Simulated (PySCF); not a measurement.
**Run report: C2H8FOPSi2, NMR shielding calculation**

C2H8FOPSi2, computed with GIAO PBE0/6-31G* NMR shielding, non-relativistic, gas phase (PySCF 2.14.0).

The geometry comes from this level: GFN2-xTB. Figures and captions count atoms from 1; the log counts them from 0 in places.

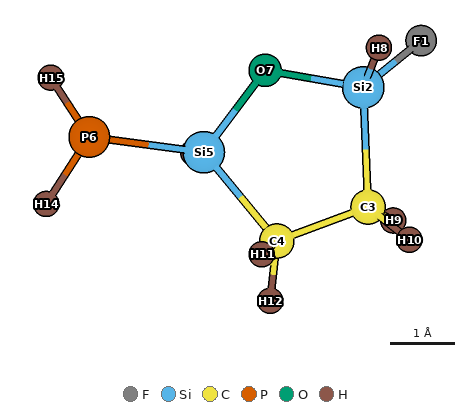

The structure (ball-and-stick view, seen on its broad side; atoms are numbered from 1 in the order of the input).

The input
```
{"job": {"kind": "nmr", "xc": "PBE0", "basis": "6-31G*", "pop": true}, "charge": 0, "multiplicity": 1}
F     -2.268831    -1.216330     1.923444
Si    -1.315426    -0.020528     1.432512
C     -1.662539     0.412514    -0.381044
C     -0.307716     0.552933    -1.089242
Si     0.913040    -0.602606    -0.176111
P      2.893321     0.362837     0.155806
O      0.175512    -0.647930     1.290293
H     -1.298536     0.989289     2.463365
H     -2.217604    -0.415576    -0.828574
H     -2.268072     1.305952    -0.528005
H      0.045253     1.582610    -0.992296
H     -0.401744     0.355342    -2.156204
H      0.872175    -1.982610    -0.672901
H      3.341669     0.106125    -1.127625
H      3.495084    -0.774032     0.664669
```

The first line tells a small driver script what to run in PySCF; the rest is the geometry in Å.

Run on 1 CPU thread, shared host.

Launched with:
```bash
OMP_NUM_THREADS=1 python <driver script> task.json out
```

Log
```
coarse grid: 14176 points
cycle   1  E = -1175.7917709952  dE =  8.474e-01  |g| = 9.074e-01  |ddm| = 3.573e+00
cycle   2  E = -1175.5795666454  dE =  2.122e-01  |g| = 1.395e+00  |ddm| = 2.029e+00
cycle   3  E = -1175.9478518497  dE = -3.683e-01  |g| = 1.269e-01  |ddm| = 1.349e+00
cycle   4  E = -1175.9509768313  dE = -3.125e-03  |g| = 5.282e-02  |ddm| = 1.583e-01
cycle   5  E = -1175.9515616386  dE = -5.848e-04  |g| = 9.636e-03  |ddm| = 4.849e-02
cycle   6  E = -1175.9515817460  dE = -2.011e-05  |g| = 2.680e-03  |ddm| = 1.277e-02
cycle   7  E = -1175.9515832900  dE = -1.544e-06  |g| = 5.981e-04  |ddm| = 3.076e-03
final grid: 123984 points
cycle   8  E = -1175.8818994765  dE = -1.081e-05  |g| = 8.269e-03  |ddm| = 2.081e-02
cycle   9  E = -1175.8818826635  dE =  1.681e-05  |g| = 1.196e-02  |ddm| = 1.904e-02
cycle  10  E = -1175.8819165479  dE = -3.388e-05  |g| = 9.703e-04  |ddm| = 1.104e-02
cycle  11  E = -1175.8819167594  dE = -2.115e-07  |g| = 1.534e-04  |ddm| = 1.041e-03
cycle  12  E = -1175.8819167644  dE = -4.946e-09  |g| = 5.278e-05  |ddm| = 2.207e-04
cycle  13  E = -1175.8819167650  dE = -5.975e-10  |g| = 1.940e-05  |ddm| = 7.517e-05
```

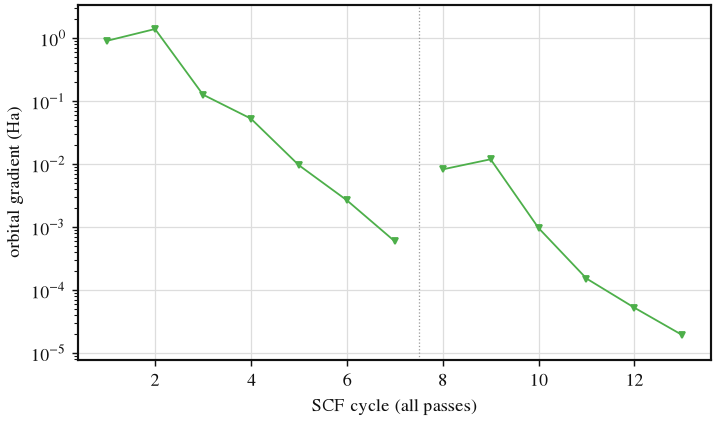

Convergence of the self-consistent field: orbital gradient against the SCF cycle. The dotted line marks the change from a coarse to the final integration grid. The first 7 cycles use a coarse grid, the final grid takes over at cycle 8, and the field converges after 13 cycles in all.

```
converged SCF energy = -1175.8819167650

GIAO shielding tensors (ppm)
atom      isotropic    diamagn.    paramagn.     s11        s22        s33       span
  0 F      331.473     466.010    -134.537    269.553    353.489    371.379    101.826
  1 Si     400.533     879.595    -479.062    362.077    403.795    435.726     73.649
  2 C      185.672     249.550     -63.878    177.569    188.789    190.659     13.090
  3 C      181.488     249.598     -68.110    167.218    185.228    192.017     24.799
  4 Si     383.845     881.897    -498.052    333.606    392.598    425.330     91.724
  5 P      634.121     967.681    -333.560    586.084    635.847    680.431     94.347
  6 O      252.662     393.929    -141.267    179.237    264.685    314.065    134.828
  7 H       26.856      29.781      -2.926     22.931     24.080     33.556     10.625
  8 H       31.501      30.328       1.173     26.603     29.191     38.708     12.105
  9 H       31.239      29.411       1.828     25.742     29.240     38.736     12.994
 10 H       31.413      31.629      -0.216     26.020     30.587     37.632     11.612
 11 H       31.038      30.840       0.198     25.570     29.552     37.992     12.422
 12 H       26.219      30.473      -4.254     22.564     24.421     31.672      9.109
 13 H       31.558      30.430       1.128     26.300     28.619     39.754     13.454
 14 H       30.841      29.937       0.904     25.533     27.860     39.128     13.595
```

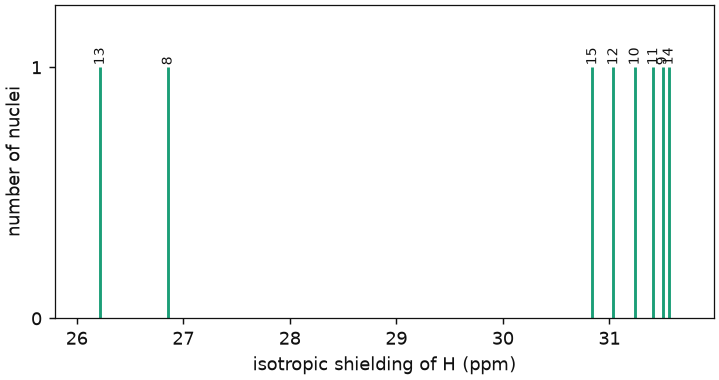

Isotropic shieldings of the hydrogen nuclei in this fixed geometry, labelled by atom number; shielding grows to the right, so chemical shift grows to the left. The least shielded is H13 (26.2 ppm), the most shielded H14 (31.6 ppm).

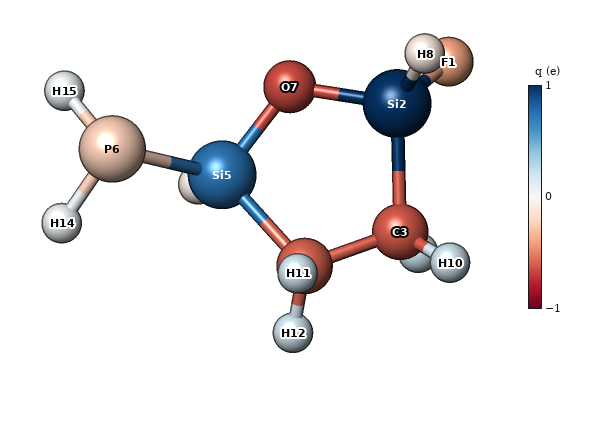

Mulliken charges, as the colour of each atom (ball-and-stick view, seen on its broad side; atoms are numbered from 1 in the order of the input; Mulliken charges depend strongly on the basis). By element: F −0.39, Si +0.74 to +0.99, C −0.61 to −0.59, P −0.24, O −0.65 and H −0.09 to +0.21 e.

Summary

| quantity | value |
| --- | --- |
| outcome | converged |
| total energy | −1175.881917 hartree |
| HOMO | −7.53 eV |
| LUMO | 0.33 eV |
| dipole moment | 2.56 D |
| isotropic shielding, F | 331.5 ppm |
| isotropic shielding, Si | 383.8 to 400.5 ppm |
| isotropic shielding, C | 181.5 to 185.7 ppm |
| isotropic shielding, P | 634.1 ppm |
| isotropic shielding, O | 252.7 ppm |
| wall time | 17 s |
| peak memory | 0.68 GiB |

Notes

Settings chosen away from the usual ones: PBE0/6-31G*.

Hardware: one thread of AMD EPYC 7B13. The machine was shared with other jobs.
